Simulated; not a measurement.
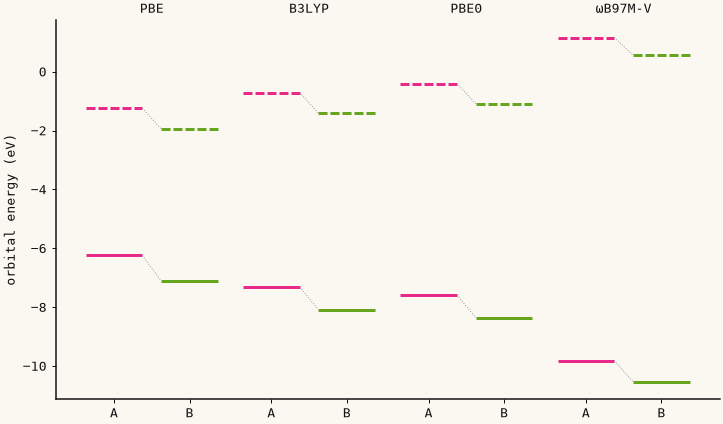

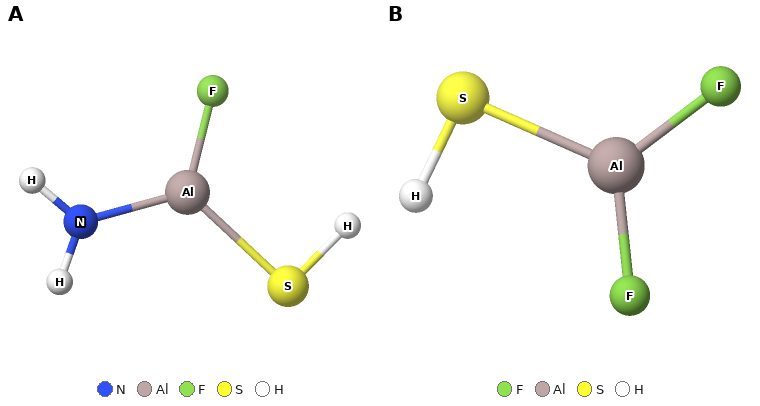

One change: A, AlNH₃SF (SMILES [NH2][Al]([F])[SH]), becomes B, AlHSF₂ (SMILES [F][Al]([F])[SH]). NH₂ on Al is replaced by F. HOMO (solid) and LUMO (dashed) computed in def2-TZVPP at PBE0-D4/def2-TZVP geometries, both minima by their frequencies, gas phase. Empty levels above zero depend strongly on the basis.

### What does the change do to HOMO and LUMO?

PBE: the HOMO falls by 0.86 eV, the LUMO falls by 0.71 eV, and the separation goes from 5.01 to 5.16 eV. B3LYP: the HOMO falls by 0.77 eV, the LUMO falls by 0.70 eV, and the separation goes from 6.61 to 6.67 eV. PBE0: the HOMO falls by 0.77 eV, the LUMO falls by 0.68 eV, and the separation goes from 7.17 to 7.27 eV. ωB97M-V: the HOMO falls by 0.72 eV, the LUMO falls by 0.60 eV, and the separation goes from 10.98 to 11.10 eV.

### Do the functionals agree on the effect?

They agree on the direction for both levels; the HOMO shift lies between −0.86 and −0.72 eV and the LUMO shift between −0.71 and −0.60 eV, while the separations themselves differ by up to 6.0 eV between functionals.
